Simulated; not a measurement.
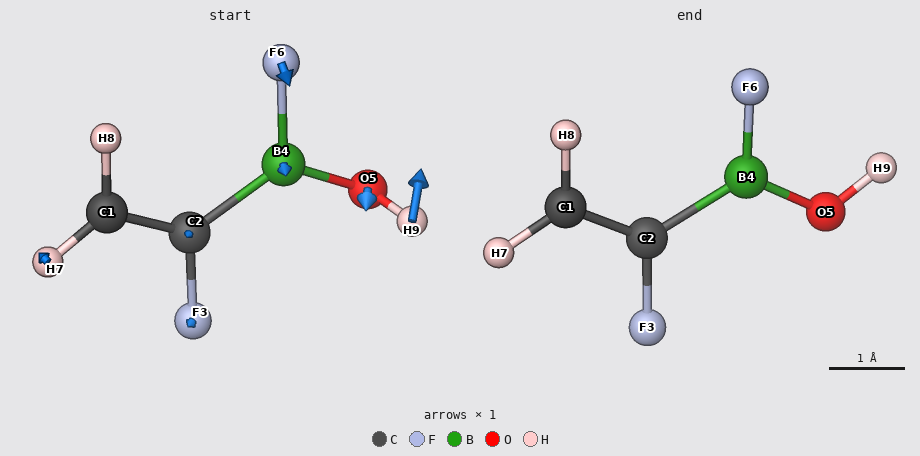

The structure of C$_{2}$H$_{3}$BF$_{2}$O before (left) and after (right) a relaxation, at one scale. The blue arrows give the displacements, at their true length.

A ball-and-stick model, seen at a tilt.

The run prepares an end point of a later path (torsion) calculation, from a guessed geometry.

Level of theory: RHF/cc-pVDZ. (no spin polarisation; force threshold 0.015 eV/Å; at most 40 steps)

Q: Summarise the run.

A: Over 10 accepted moves (11 points after the start) the energy falls by 28.4 kcal/mol. Largest force component: 4.7 eV/Å at the start, 0.007 eV/Å at the end. The line search rejected the trial step at point 8 of the run. H9 moves most after the best rigid fit: 0.80 Å. By element the largest moves are H 0.80 Å, O 0.38 Å, F 0.35 Å, B 0.20 Å, C 0.09 Å. Near-neighbour distances that change, for instance: B4–F6 1.518 → 1.338 Å, B4–O5 1.411 → 1.335 Å, C1–H7 1.035 → 1.082 Å, C1–H8 1.112 → 1.080 Å. Among the angles between lasting bonds that change: B4–O5–H9 106.3° → 113.9°, C2–C1–H8 115.5° → 119.4°, C1–C2–F3 116.8° → 119.8°. Groups turn about B4–O5 by about 90°.

Time and hardware: the run behind this (9 atoms in its input) took 36 s on one thread (processor not recorded). Launch command: `dft run input.yaml --threads 1 --pin off --max-ram 2048MiB --backend cpu --events-out ev --progress --plain --runs-dir out`. The program was a development build.
